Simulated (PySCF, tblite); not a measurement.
# C7H12AlBrClF, a complex of two parts: infrared bands, NMR shifts, interaction energy, core binding energies and electronic excitations, part 3 of 4

tblite 0.8.0 and PySCF 2.14.0. Atoms count from 0, parts from 1. The steps go on from the part before.

## Step 6: Core-electron binding energies: SCAN, X2C

Job settings and geometry (Å):

```
{"job": {"kind": "xps", "holes": 3}, "charge": 0, "multiplicity": 1, "parts": [{"atoms": "0-18", "charge": 0, "multiplicity": 1}, {"atoms": "19-22", "charge": 0, "multiplicity": 1}]}
C     -1.788181     0.229818    -0.493396
C     -0.970186     1.308823     0.204688
C      0.116595     0.559942     0.959690
C      1.562631     1.003886     0.692932
C      1.707958    -0.125486    -0.338583
C      0.363611    -0.717680     0.129415
C     -0.764538    -0.839046    -0.897955
H     -2.507059    -0.184933     0.215220
H     -2.340911     0.620402    -1.348180
H     -1.571160     1.966687     0.830581
H     -0.477461     1.956763    -0.571864
H     -0.154277     0.430756     2.007954
H      1.680774     2.020215     0.315555
H      2.208916     0.874355     1.558119
H      2.574368    -0.768989    -0.208844
H      1.683083     0.224711    -1.369112
H      0.484436    -1.624213     0.719575
H     -0.387687    -0.644723    -1.901959
H     -1.209686    -1.832251    -0.897407
F     -2.034244     3.588856    -1.721926
Al    -0.440419     3.288535    -2.033881
Cl     0.992506     4.565412    -1.390356
Br    -0.052174     1.831507    -3.701343
```

Method: delta-SCF UKS SCAN, pcX-2 on the ionised atom, pcseg-1 elsewhere, spin-free X2C.

Standard output:

```text
ground state, core basis on atom 0 (C), 266 functions
  cycle   1  E = -3676.74314925  |g| = 8.17e-01
  cycle   2  E = -3676.47582570  |g| = 1.45e+00
  cycle   3  E = -3676.89345900  |g| = 2.01e-01
  cycle   4  E = -3676.90133246  |g| = 6.37e-02
  cycle   5  E = -3676.90217675  |g| = 1.98e-02
  cycle   6  E = -3676.90225509  |g| = 6.59e-03
  cycle   7  E = -3676.90226993  |g| = 1.61e-03
  cycle   8  E = -3676.90226476  |g| = 4.11e-04
  E(ground) = -3677.09576350 Eh
hole in C 1s of atom 0
  cycle   1  E = -3665.64806475  |g| = 1.52e+00
  cycle   2  E = -3664.82744495  |g| = 1.92e+00
  cycle   3  E = -3666.16971839  |g| = 3.48e-01
  cycle   4  E = -3666.21378132  |g| = 1.27e-01
  cycle   5  E = -3666.22061164  |g| = 5.54e-02
  cycle   6  E = -3666.22204656  |g| = 6.99e-03
  cycle   7  E = -3666.22208020  |g| = 2.98e-03
  cycle   8  E = -3666.22208451  |g| = 1.50e-03
  cycle   9  E = -3666.22208462  |g| = 9.80e-04
  cycle  10  E = -3666.22208686  |g| = 2.20e-04
  E(ion) = -3666.41404765 Eh   <S^2> = 0.7686   hole on atom = 1.000   binding energy = 290.664 eV
ground state, core basis on atom 1 (C), 266 functions
  cycle   1  E = -3676.90206608  |g| = 5.94e-02
  cycle   2  E = -3676.90200195  |g| = 2.68e-02
  cycle   3  E = -3676.90206242  |g| = 2.17e-02
  cycle   4  E = -3676.90217499  |g| = 1.86e-03
  cycle   5  E = -3676.90217693  |g| = 4.74e-04
  E(ground) = -3677.09547195 Eh
hole in C 1s of atom 1
  cycle   1  E = -3665.61955546  |g| = 1.52e+00
  cycle   2  E = -3663.51405951  |g| = 2.40e+00
  cycle   3  E = -3666.06182020  |g| = 4.69e-01
  cycle   4  E = -3666.14653528  |g| = 2.92e-01
  cycle   5  E = -3666.19936413  |g| = 8.60e-02
  cycle   6  E = -3666.20344272  |g| = 2.74e-02
  cycle   7  E = -3666.20367134  |g| = 1.49e-02
  cycle   8  E = -3666.20375209  |g| = 3.99e-03
  cycle   9  E = -3666.20376477  |g| = 1.78e-03
  cycle  10  E = -3666.20376609  |g| = 1.00e-03
  cycle  11  E = -3666.20376843  |g| = 2.90e-04
  E(ion) = -3666.39562883 Eh   <S^2> = 0.7707   hole on atom = 1.000   binding energy = 291.158 eV
ground state, core basis on atom 20 (Al), 277 functions
  cycle   1  E = -3676.98179766  |g| = 2.46e-01
  cycle   2  E = -3676.98166675  |g| = 6.56e-02
  cycle   3  E = -3676.98148995  |g| = 6.12e-02
  cycle   4  E = -3676.98237112  |g| = 1.24e-02
  cycle   5  E = -3676.98239704  |g| = 2.91e-03
  cycle   6  E = -3676.98239907  |g| = 2.29e-04
  E(ground) = -3677.13938147 Eh
hole in Al 2p of atom 20
  cycle   1  E = -3673.66437885  |g| = 1.09e+00
  cycle   2  E = -3670.39788570  |g| = 2.12e+00
  cycle   3  E = -3673.58896294  |g| = 7.89e-01
  cycle   4  E = -3673.93280778  |g| = 1.65e-01
  cycle   5  E = -3673.94130344  |g| = 1.57e-01
  cycle   6  E = -3673.95117449  |g| = 5.43e-02
  cycle   7  E = -3673.95225135  |g| = 1.81e-02
  cycle   8  E = -3673.95236463  |g| = 6.33e-03
  cycle   9  E = -3673.95238620  |g| = 1.93e-03
  cycle  10  E = -3673.95238958  |g| = 6.24e-04
  cycle  11  E = -3673.95239050  |g| = 2.99e-04
  E(ion) = -3674.11372329 Eh   <S^2> = 0.7529   hole on atom = 1.004   binding energy = 82.332 eV
  2p3/2 = 81.983 eV   2p1/2 = 82.474 eV

== part 1 alone, relaxed ==
ground state, core basis on atom 0 (C), 189 functions
  cycle   1  E = -273.76638418  |g| = 5.73e-01
  cycle   2  E = -273.67097642  |g| = 8.34e-01
  cycle   3  E = -273.85889806  |g| = 8.36e-02
  cycle   4  E = -273.86032349  |g| = 2.86e-02
  cycle   5  E = -273.86049842  |g| = 1.11e-02
  cycle   6  E = -273.86052830  |g| = 1.91e-03
  cycle   7  E = -273.86053075  |g| = 6.24e-04
  cycle   8  E = -273.86053027  |g| = 1.53e-04
  E(ground) = -273.87617495 Eh
hole in C 1s of atom 0
  cycle   1  E = -262.62876230  |g| = 1.51e+00
  cycle   2  E = -261.88330573  |g| = 1.88e+00
  cycle   3  E = -263.14983126  |g| = 3.38e-01
  cycle   4  E = -263.19110686  |g| = 1.12e-01
  cycle   5  E = -263.19585869  |g| = 5.22e-02
  cycle   6  E = -263.19714092  |g| = 7.60e-03
  cycle   7  E = -263.19717164  |g| = 3.56e-03
  cycle   8  E = -263.19718050  |g| = 1.82e-03
  cycle   9  E = -263.19718150  |g| = 8.74e-04
  cycle  10  E = -263.19718171  |g| = 1.82e-04
  E(ion) = -263.21173186 Eh   <S^2> = 0.7689   hole on atom = 1.000   binding energy = 290.194 eV
ground state, core basis on atom 1 (C), 189 functions
  cycle   1  E = -273.86034822  |g| = 5.88e-02
  cycle   2  E = -273.86028992  |g| = 2.53e-02
  cycle   3  E = -273.86033962  |g| = 2.09e-02
  cycle   4  E = -273.86044454  |g| = 9.38e-04
  cycle   5  E = -273.86044604  |g| = 2.31e-04
  E(ground) = -273.87576045 Eh
hole in C 1s of atom 1
  cycle   1  E = -262.62995322  |g| = 1.51e+00
  cycle   2  E = -261.86098184  |g| = 1.90e+00
  cycle   3  E = -263.15020279  |g| = 3.42e-01
  cycle   4  E = -263.19376176  |g| = 1.08e-01
  cycle   5  E = -263.19837733  |g| = 4.74e-02
  cycle   6  E = -263.19939686  |g| = 8.36e-03
  cycle   7  E = -263.19943292  |g| = 4.15e-03
  cycle   8  E = -263.19944238  |g| = 1.62e-03
  cycle   9  E = -263.19944389  |g| = 9.66e-04
  cycle  10  E = -263.19944602  |g| = 3.16e-04
  E(ion) = -263.21374344 Eh   <S^2> = 0.7688   hole on atom = 1.000   binding energy = 290.128 eV

== part 2 alone, relaxed ==
ground state, core basis on atom 1 (Al), 119 functions
  cycle   1  E = -3403.05843951  |g| = 6.23e-01
  cycle   2  E = -3402.85580998  |g| = 1.28e+00
  cycle   3  E = -3403.13037424  |g| = 1.21e-01
  cycle   4  E = -3403.13383981  |g| = 4.32e-02
  cycle   5  E = -3403.13430924  |g| = 1.21e-02
  cycle   6  E = -3403.13435709  |g| = 1.97e-03
  cycle   7  E = -3403.13435652  |g| = 6.56e-04
  cycle   8  E = -3403.13435836  |g| = 1.30e-04
  E(ground) = -3403.27383197 Eh
hole in Al 2p of atom 1
  cycle   1  E = -3399.80022074  |g| = 1.08e+00
  cycle   2  E = -3399.35952768  |g| = 1.26e+00
  cycle   3  E = -3399.93589790  |g| = 4.42e-01
  cycle   4  E = -3400.06863695  |g| = 8.26e-02
  cycle   5  E = -3400.07152711  |g| = 2.50e-02
  cycle   6  E = -3400.07167082  |g| = 2.43e-02
  cycle   7  E = -3400.07187327  |g| = 3.88e-03
  cycle   8  E = -3400.07187958  |g| = 6.43e-04
  cycle   9  E = -3400.07187950  |g| = 1.82e-04
  E(ion) = -3400.21515627 Eh   <S^2> = 0.7534   hole on atom = 1.004   binding energy = 83.231 eV
  2p3/2 = 82.857 eV   2p1/2 = 83.362 eV
```

It took 74 s on 1 thread of AMD EPYC 9R45, shared host; peak memory 1 GiB.

The holes in one table. −ε is the ground-state orbital energy:

```
        hole  stands for                    environment  ΔSCF (eV; 2p as the shell's mean)  −ε (eV)   ⟨S²⟩
   C1s on C0          C0      carbon bonded to 2 C, 2 H                             290.66    273.9  0.769
   C1s on C1          C1      carbon bonded to 2 C, 2 H                             291.16    274.7  0.771
Al2p on Al20        Al20  aluminium bonded to Br, Cl, F                              82.15     72.6  0.753
```

With the spin-orbit splitting: Al20 2p3/2 81.98, 2p1/2 82.47 eV. The table gives each 2p level as the mean over the whole 2p shell (two parts 2p3/2, one part 2p1/2), which differs a little from the single hole in the log.

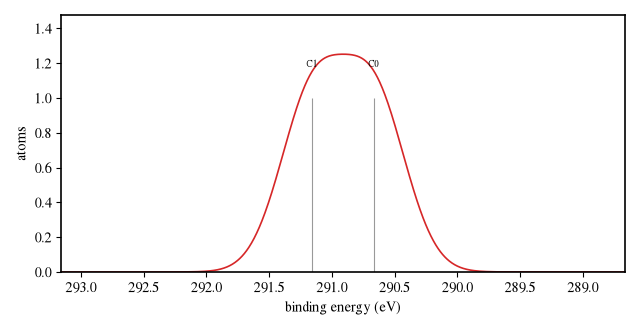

The C1s photoelectron lines, weighted by the number of atoms. Only 2 of the 7 C atoms are covered by sound results. Lines are broadened to a width of 0.60 eV (Gaussian).

What binding changes (parts relaxed alone, same level, their own basis):

```
        hole  alone (eV)  in the cluster  change (eV)
   C1s on C0      290.19          290.66        +0.47
   C1s on C1      290.13          291.16        +1.03
Al2p on Al20       83.03           82.15        -0.88
```

## Step 7: Ultraviolet spectrum: wB97X-D/def2-SVP

Settings changed since step 6:

```diff
@@ -1,2 +1,2 @@
-{"job": {"kind": "xps", "holes": 3}, "charge": 0, "multiplicity": 1, "parts": [{"atoms": "0-18", "charge": 0, "multiplicity": 1}, {"atoms": "19-22", "charge": 0, "multiplicity": 1}]}
+{"job": {"kind": "uv", "xc": "wB97X-D", "basis": "def2-SVP", "nstates": 6, "ntriplets": 2, "ip": false}, "charge": 0, "multiplicity": 1, "parts": [{"atoms": "0-18", "charge": 0, "multiplicity": 1}, {"atoms": "19-22", "charge": 0, "multiplicity": 1}]}
 C     -1.788181     0.229818    -0.493396
```

Method: TDDFT wB97X-D/def2-SVP, vertical, gas phase, core orbitals frozen in the response.

Standard output:

```text
coarse grid: 91224 points
cycle   1  E = -3649.8045714340  dE =  5.698e-01  |g| = 7.046e-01  |ddm| = 5.074e+00
cycle   2  E = -3649.8047681998  dE = -1.968e-04  |g| = 8.152e-01  |ddm| = 1.488e+00
cycle   3  E = -3649.9154735571  dE = -1.107e-01  |g| = 7.006e-02  |ddm| = 6.894e-01
cycle   4  E = -3649.9165148177  dE = -1.041e-03  |g| = 3.024e-02  |ddm| = 1.166e-01
cycle   5  E = -3649.9167661847  dE = -2.514e-04  |g| = 4.707e-03  |ddm| = 4.626e-02
cycle   6  E = -3649.9167714792  dE = -5.295e-06  |g| = 1.372e-03  |ddm| = 8.772e-03
final grid: 191240 points
cycle   7  E = -3649.9159896675  dE = -3.338e-06  |g| = 1.294e-03  |ddm| = 9.453e-03
cycle   8  E = -3649.9159898158  dE = -1.482e-07  |g| = 1.148e-03  |ddm| = 3.003e-03
cycle   9  E = -3649.9159900794  dE = -2.636e-07  |g| = 1.374e-04  |ddm| = 1.177e-03
cycle  10  E = -3649.9159900842  dE = -4.867e-09  |g| = 6.637e-05  |ddm| = 2.535e-04
cycle  11  E = -3649.9159900854  dE = -1.128e-09  |g| = 1.945e-05  |ddm| = 1.218e-04
cycle  12  E = -3649.9159900855  dE = -1.146e-10  |g| = 3.840e-06  |ddm| = 3.577e-05
converged SCF energy = -3649.9159900855

Static polarisability (au): isotropic 110.040, principal 101.874 111.454 116.791

Singlet excitations
state   eV       nm        f      main configurations
  1   6.7166    184.6   0.01020   H-2->L 0.97
  2   6.8636    180.6   0.03986   H-1->L 0.46, H-3->L 0.43
  3   7.1817    172.6   0.00923   H->L 0.91
  4   7.3796    168.0   0.07676   H-3->L 0.47, H-1->L 0.45
  5   7.6887    161.3   0.00685   H-2->L+1 0.95
  6   7.7321    160.3   0.08113   H-7->L 0.65, H-4->L 0.20

Triplet excitations (Tamm-Dancoff, eV): 6.4543 6.5071

== part 1 alone, relaxed ==
coarse grid: 15048 points
cycle   1  E = -273.5943430509  dE =  1.253e+00  |g| = 2.524e-01  |ddm| = 4.568e+00
cycle   2  E = -273.6076965514  dE = -1.335e-02  |g| = 1.662e-01  |ddm| = 5.977e-01
cycle   3  E = -273.6145320188  dE = -6.835e-03  |g| = 3.566e-02  |ddm| = 2.396e-01
cycle   4  E = -273.6148629456  dE = -3.309e-04  |g| = 8.010e-03  |ddm| = 5.262e-02
cycle   5  E = -273.6148782530  dE = -1.531e-05  |g| = 1.998e-03  |ddm| = 1.417e-02
cycle   6  E = -273.6148792901  dE = -1.037e-06  |g| = 3.601e-04  |ddm| = 3.855e-03
final grid: 142920 points
cycle   7  E = -273.6619844918  dE = -1.140e-04  |g| = 3.065e-03  |ddm| = 6.047e-02
cycle   8  E = -273.6619876002  dE = -3.108e-06  |g| = 1.513e-03  |ddm| = 1.277e-02
cycle   9  E = -273.6619881027  dE = -5.024e-07  |g| = 5.983e-04  |ddm| = 2.727e-03
cycle  10  E = -273.6619882088  dE = -1.062e-07  |g| = 9.788e-05  |ddm| = 1.491e-03
cycle  11  E = -273.6619882118  dE = -2.926e-09  |g| = 2.552e-05  |ddm| = 2.835e-04
cycle  12  E = -273.6619882120  dE = -2.494e-10  |g| = 9.197e-06  |ddm| = 9.060e-05
converged SCF energy = -273.6619882120

Static polarisability (au): isotropic 68.099, principal 62.313 67.863 74.120

Singlet excitations
state   eV       nm        f      main configurations
  1   8.8220    140.5   0.00413   H->L 0.91
  2   9.0076    137.6   0.00588   H-1->L 0.92
  3   9.3824    132.1   0.01534   H->L+1 0.88
  4   9.4970    130.6   0.01092   H-1->L+1 0.61, H-2->L 0.26
  5   9.5498    129.8   0.00082   H-2->L 0.66, H-1->L+1 0.25
  6   9.6989    127.8   0.00636   H-3->L 0.88

Triplet excitations (Tamm-Dancoff, eV): 8.5415 8.6988

== part 2 alone, relaxed ==
coarse grid: 25304 points
cycle   1  E = -3376.1542611670  dE = -8.226e-01  |g| = 6.642e-01  |ddm| = 2.182e+00
cycle   2  E = -3376.1407345597  dE =  1.353e-02  |g| = 8.060e-01  |ddm| = 1.130e+00
cycle   3  E = -3376.2474185574  dE = -1.067e-01  |g| = 5.587e-02  |ddm| = 5.508e-01
cycle   4  E = -3376.2482068149  dE = -7.883e-04  |g| = 1.843e-02  |ddm| = 8.270e-02
cycle   5  E = -3376.2483154163  dE = -1.086e-04  |g| = 3.807e-03  |ddm| = 2.472e-02
cycle   6  E = -3376.2483196935  dE = -4.277e-06  |g| = 9.918e-04  |ddm| = 5.692e-03
final grid: 48320 points
cycle   7  E = -3376.2480198734  dE = -6.866e-07  |g| = 9.693e-04  |ddm| = 2.859e-03
cycle   8  E = -3376.2480199522  dE = -7.877e-08  |g| = 8.528e-04  |ddm| = 1.655e-03
cycle   9  E = -3376.2480200685  dE = -1.164e-07  |g| = 1.322e-04  |ddm| = 6.403e-04
cycle  10  E = -3376.2480200726  dE = -4.057e-09  |g| = 3.494e-05  |ddm| = 1.366e-04
cycle  11  E = -3376.2480200733  dE = -7.421e-10  |g| = 1.007e-05  |ddm| = 9.227e-05
converged SCF energy = -3376.2480200733

Static polarisability (au): isotropic 39.023, principal 28.922 35.339 52.808

Singlet excitations
state   eV       nm        f      main configurations
  1   6.7065    184.9   0.02172   H->L 0.97
  2   6.8806    180.2   0.02376   H-1->L 0.97
  3   7.1470    173.5   0.00002   H->L+1 0.99
  4   7.5947    163.3   0.00811   H-1->L+1 0.78, H-2->L 0.16
  5   7.8664    157.6   0.07929   H-2->L 0.75, H-4->L 0.13, H-1->L+1 0.10
  6   7.9747    155.5   0.04904   H-3->L 0.96

Triplet excitations (Tamm-Dancoff, eV): 6.3964 6.5713
```

Wall time 83 s (1 thread of AMD EPYC 9R45, shared host); peak memory 1.3 GiB.

The orbitals next to the gap, with their largest atomic shares:

```
orbital      eV                           atoms
 HOMO−3  -10.66       Br22 51 %, C2 8 %, C4 8 %
 HOMO−2  -10.50             Br22 85 %, Cl21 8 %
 HOMO−1  -10.44     Br22 26 %, C4 15 %, C5 14 %
   HOMO  -10.42       C5 22 %, C2 21 %, C3 15 %
   LUMO    0.74    Al20 46 %, C1 14 %, H10 12 %
 LUMO+1    1.84  Al20 74 %, Br22 10 %, Cl21 8 %
 LUMO+2    3.11      H11 15 %, H16 13 %, H9 9 %
```

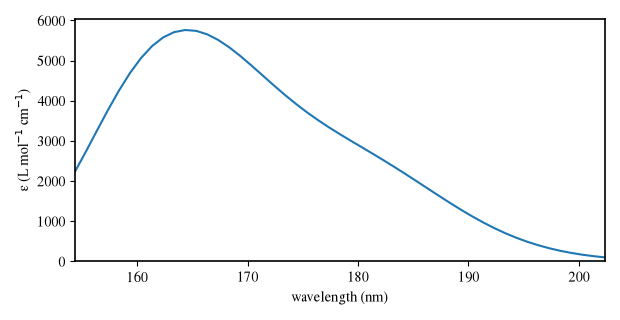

Absorption spectrum: each of the 6 states is a Gaussian band of 0.4 eV half-width at 1/e. Beyond the last state computed it falls off for lack of states.

Ground-state properties from the same run:

```
           property  computed
  dipole moment (D)      2.68
polarisability (Å³)     16.31
 HOMO–LUMO gap (eV)     11.16
      −ε(HOMO) (eV)     10.42
```

Against the parts alone, each relaxed by itself:

```
part  S1 alone (eV)      f  α alone (Å³)
   1           8.82  0.004         10.09
   2           6.71  0.022          5.78
```

## Step 8: Interaction energy: wB97M-D3(BJ)/def2-SVP

Settings changed since step 7:

```diff
@@ -1,2 +1,2 @@
-{"job": {"kind": "uv", "xc": "wB97X-D", "basis": "def2-SVP", "nstates": 6, "ntriplets": 2, "ip": false}, "charge": 0, "multiplicity": 1, "parts": [{"atoms": "0-18", "charge": 0, "multiplicity": 1}, {"atoms": "19-22", "charge": 0, "multiplicity": 1}]}
+{"job": {"kind": "inter", "xc": "wB97M-D3(BJ)", "basis": "def2-SVP"}, "charge": 0, "multiplicity": 1, "parts": [{"atoms": "0-18", "charge": 0, "multiplicity": 1}, {"atoms": "19-22", "charge": 0, "multiplicity": 1}]}
 C     -1.788181     0.229818    -0.493396
```

Method: wB97M-D3(BJ)/def2-SVP interaction energy, counterpoise and uncorrected, gas phase.

Standard output:

```text
part 1, own basis, geometry of the cluster
coarse grid: 65928 points
cycle   1  E = -273.7780300391  dE =  1.446e+00  |g| = 2.151e-01  |ddm| = 4.533e+00
cycle   2  E = -273.7922614897  dE = -1.423e-02  |g| = 1.031e-01  |ddm| = 4.631e-01
cycle   3  E = -273.7947564122  dE = -2.495e-03  |g| = 4.304e-02  |ddm| = 1.933e-01
cycle   4  E = -273.7952530727  dE = -4.967e-04  |g| = 5.532e-03  |ddm| = 5.958e-02
cycle   5  E = -273.7952608736  dE = -7.801e-06  |g| = 1.673e-03  |ddm| = 1.182e-02
final grid: 142920 points
cycle   6  E = -273.7952454738  dE = -4.850e-07  |g| = 1.261e-03  |ddm| = 4.913e-03
cycle   7  E = -273.7952456071  dE = -1.332e-07  |g| = 1.055e-03  |ddm| = 2.918e-03
cycle   8  E = -273.7952458697  dE = -2.627e-07  |g| = 5.133e-05  |ddm| = 1.163e-03
cycle   9  E = -273.7952458707  dE = -1.000e-09  |g| = 2.685e-05  |ddm| = 2.046e-04
cycle  10  E = -273.7952458710  dE = -2.656e-10  |g| = 3.455e-06  |ddm| = 9.325e-05
converged SCF energy = -273.7952458710

part 2, own basis, geometry of the cluster
coarse grid: 25304 points
cycle   1  E = -3376.2482578111  dE = -8.393e-01  |g| = 6.362e-01  |ddm| = 2.150e+00
cycle   2  E = -3376.2529173283  dE = -4.660e-03  |g| = 7.207e-01  |ddm| = 1.085e+00
cycle   3  E = -3376.3387703675  dE = -8.585e-02  |g| = 5.291e-02  |ddm| = 5.019e-01
cycle   4  E = -3376.3395325157  dE = -7.621e-04  |g| = 1.720e-02  |ddm| = 7.875e-02
cycle   5  E = -3376.3396426936  dE = -1.102e-04  |g| = 4.090e-03  |ddm| = 2.502e-02
cycle   6  E = -3376.3396490185  dE = -6.325e-06  |g| = 1.158e-03  |ddm| = 6.839e-03
final grid: 48320 points
cycle   7  E = -3376.3397308104  dE = -6.860e-07  |g| = 6.596e-04  |ddm| = 2.245e-03
cycle   8  E = -3376.3397309190  dE = -1.087e-07  |g| = 4.501e-04  |ddm| = 1.038e-03
cycle   9  E = -3376.3397309460  dE = -2.696e-08  |g| = 8.139e-05  |ddm| = 3.370e-04
cycle  10  E = -3376.3397309535  dE = -7.498e-09  |g| = 5.372e-05  |ddm| = 3.017e-04
cycle  11  E = -3376.3397309542  dE = -6.862e-10  |g| = 5.245e-06  |ddm| = 6.459e-05
converged SCF energy = -3376.3397309542

part 1, own basis, relaxed alone
coarse grid: 65928 points
cycle   1  E = -273.7785751674  dE =  1.445e+00  |g| = 2.165e-01  |ddm| = 4.630e+00
cycle   2  E = -273.7928615392  dE = -1.429e-02  |g| = 1.042e-01  |ddm| = 4.865e-01
cycle   3  E = -273.7954238515  dE = -2.562e-03  |g| = 4.257e-02  |ddm| = 1.916e-01
cycle   4  E = -273.7959103337  dE = -4.865e-04  |g| = 5.582e-03  |ddm| = 5.785e-02
cycle   5  E = -273.7959182348  dE = -7.901e-06  |g| = 1.676e-03  |ddm| = 1.142e-02
final grid: 142920 points
cycle   6  E = -273.7958824459  dE = -4.819e-07  |g| = 1.272e-03  |ddm| = 4.885e-03
cycle   7  E = -273.7958825801  dE = -1.342e-07  |g| = 1.067e-03  |ddm| = 2.891e-03
cycle   8  E = -273.7958828488  dE = -2.688e-07  |g| = 5.012e-05  |ddm| = 1.168e-03
cycle   9  E = -273.7958828498  dE = -9.677e-10  |g| = 2.703e-05  |ddm| = 2.024e-04
converged SCF energy = -273.7958828498

part 2, own basis, relaxed alone
coarse grid: 25304 points
cycle   1  E = -3376.2515592310  dE = -8.214e-01  |g| = 6.348e-01  |ddm| = 2.153e+00
cycle   2  E = -3376.2564020257  dE = -4.843e-03  |g| = 7.165e-01  |ddm| = 1.076e+00
cycle   3  E = -3376.3409661018  dE = -8.456e-02  |g| = 5.177e-02  |ddm| = 4.985e-01
cycle   4  E = -3376.3417005435  dE = -7.344e-04  |g| = 1.714e-02  |ddm| = 7.782e-02
cycle   5  E = -3376.3418086545  dE = -1.081e-04  |g| = 3.981e-03  |ddm| = 2.477e-02
cycle   6  E = -3376.3418142654  dE = -5.611e-06  |g| = 1.114e-03  |ddm| = 6.437e-03
final grid: 48320 points
cycle   7  E = -3376.3416986278  dE = -5.493e-07  |g| = 6.928e-04  |ddm| = 2.108e-03
cycle   8  E = -3376.3416987111  dE = -8.329e-08  |g| = 4.894e-04  |ddm| = 1.000e-03
cycle   9  E = -3376.3416987379  dE = -2.677e-08  |g| = 7.135e-05  |ddm| = 3.373e-04
cycle  10  E = -3376.3416987424  dE = -4.532e-09  |g| = 5.369e-05  |ddm| = 2.219e-04
cycle  11  E = -3376.3416987431  dE = -6.921e-10  |g| = 3.832e-06  |ddm| = 6.726e-05
converged SCF energy = -3376.3416987431

cluster
final grid: 191240 points
cycle   1  E = -3650.1415693865  dE = -2.352e-02  |g| = 7.098e-02  |ddm| = 1.022e+00
cycle   2  E = -3650.1435758203  dE = -2.006e-03  |g| = 4.439e-02  |ddm| = 2.468e-01
cycle   3  E = -3650.1441218966  dE = -5.461e-04  |g| = 1.384e-02  |ddm| = 8.133e-02
cycle   4  E = -3650.1442134329  dE = -9.154e-05  |g| = 6.425e-03  |ddm| = 4.192e-02
cycle   5  E = -3650.1442256051  dE = -1.217e-05  |g| = 1.150e-03  |ddm| = 1.430e-02
cycle   6  E = -3650.1442262057  dE = -6.005e-07  |g| = 4.637e-04  |ddm| = 3.325e-03
cycle   7  E = -3650.1442262862  dE = -8.050e-08  |g| = 9.920e-05  |ddm| = 1.289e-03
cycle   8  E = -3650.1442262900  dE = -3.790e-09  |g| = 2.974e-05  |ddm| = 2.603e-04
cycle   9  E = -3650.1442262903  dE = -3.356e-10  |g| = 8.905e-06  |ddm| = 7.585e-05
converged SCF energy = -3650.1442262903

part 1 in the basis of the cluster
final grid: 191240 points
cycle   1  E = -273.7958721201  dE = -6.090e-04  |g| = 4.852e-03  |ddm| = 2.610e-01
cycle   2  E = -273.7958899364  dE = -1.782e-05  |g| = 9.779e-04  |ddm| = 3.595e-02
cycle   3  E = -273.7958908375  dE = -9.011e-07  |g| = 2.045e-04  |ddm| = 7.687e-03
cycle   4  E = -273.7958908511  dE = -1.359e-08  |g| = 8.670e-05  |ddm| = 4.861e-04
cycle   5  E = -273.7958908537  dE = -2.630e-09  |g| = 1.039e-05  |ddm| = 1.952e-04
cycle   6  E = -273.7958908538  dE = -5.730e-11  |g| = 4.492e-06  |ddm| = 3.881e-05
converged SCF energy = -273.7958908538

part 2 in the basis of the cluster
final grid: 191240 points
cycle   1  E = -3376.3457258803  dE = -5.994e-03  |g| = 1.818e-02  |ddm| = 7.387e-01
cycle   2  E = -3376.3459281815  dE = -2.023e-04  |g| = 7.166e-03  |ddm| = 1.126e-01
cycle   3  E = -3376.3459394157  dE = -1.123e-05  |g| = 5.636e-03  |ddm| = 2.347e-02
cycle   4  E = -3376.3459451440  dE = -5.728e-06  |g| = 5.124e-04  |ddm| = 7.698e-03
cycle   5  E = -3376.3459452134  dE = -6.941e-08  |g| = 1.474e-04  |ddm| = 9.449e-04
cycle   6  E = -3376.3459452214  dE = -7.904e-09  |g| = 3.153e-05  |ddm| = 3.728e-04
cycle   7  E = -3376.3459452217  dE = -3.611e-10  |g| = 7.890e-06  |ddm| = 6.094e-05
converged SCF energy = -3376.3459452217

Interaction energy (kcal/mol)
  counterpoise       -6.243
  uncorrected       -10.536
  dispersion part    -4.743
  deformation         1.595
  binding            -4.648

Decomposition of the uncorrected value (kcal/mol)
  electrostatic      -4.586
  Pauli              15.219
  orbital           -16.425
  dispersion         -4.743

Charge of each part in the cluster: 0.069 -0.069
```

It took 1.8 min on 1 thread of AMD EPYC 9R45, shared host; peak memory 1 GiB.

In short: -6.24 kcal/mol with counterpoise, basis-set superposition error 4.29.

(Part 3 of 4 ends here.)
